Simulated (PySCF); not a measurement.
```csv
atom,x (Å),y (Å),z (Å)
F,-1.2349,1.7591,0.3625
C,-1.9224,0.6138,0.2471
F,-2.7483,0.5604,1.3068
F,-2.7060,0.7451,-0.8334
C,-1.0171,-0.6014,0.1692
C,-0.1225,-0.4981,-1.0316
C,1.1726,-0.2220,-0.9797
Si,2.2022,0.0916,0.5724
H,-0.4399,-0.6403,1.0930
H,-1.6628,-1.4804,0.1016
H,-0.6314,-0.6401,-1.9784
H,1.6953,-0.1599,-1.9257
H,1.7210,1.2895,1.2593
H,3.5922,0.2604,0.1506
H,2.0974,-1.0698,1.4646
```

Geometry: GFN2-xTB.

Theory: KT3/pcSseg-1, SCF density, in a acetonitrile solvent model, non-relativistic in PySCF 2.14.0.

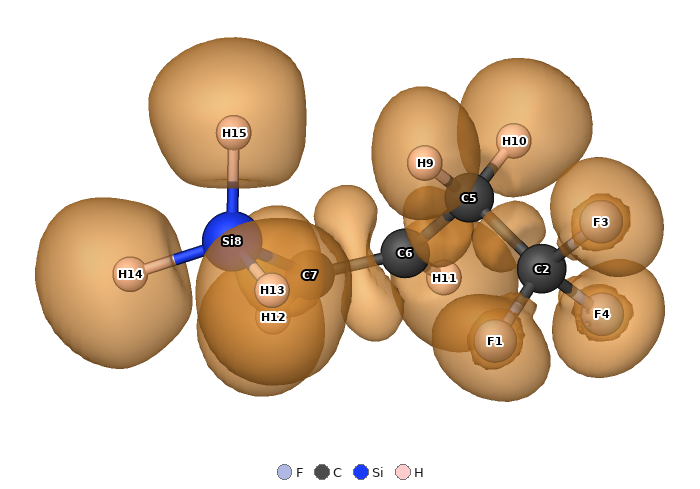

C$_{4}$H$_{7}$F$_{3}$Si (SMILES FC(F)(F)C/C=C\[SiH3]). Isosurface of the electron localisation function at 0.75 (orange), seen from one side. Only the valence region is drawn (cores and ρ < 0.01 e/Å³ removed).

> Where are the electrons localised?

The ELF exceeds this value in three regions between bonded C–C atoms (shared pairs), one region between bonded C–Si atoms (shared pairs), seven regions around hydrogen nuclei and three regions on F in which the atom's valence shell and bonds are merged.

Values along some short contacts:
C–C (1.33 Å): the ELF peaks at about 0.95 between the atoms: a multiple bond. C–F (1.34 Å): the ELF peaks at about 0.80 between the atoms, as expected for a polar covalent bond.

Cost: the KT3/pcSseg-1 NMR shielding run behind this (15 atoms in its input) took 26 s on one thread of Intel Xeon Platinum 8581C, with a peak memory of 0.82 GiB. The host was shared, so the time is rough.
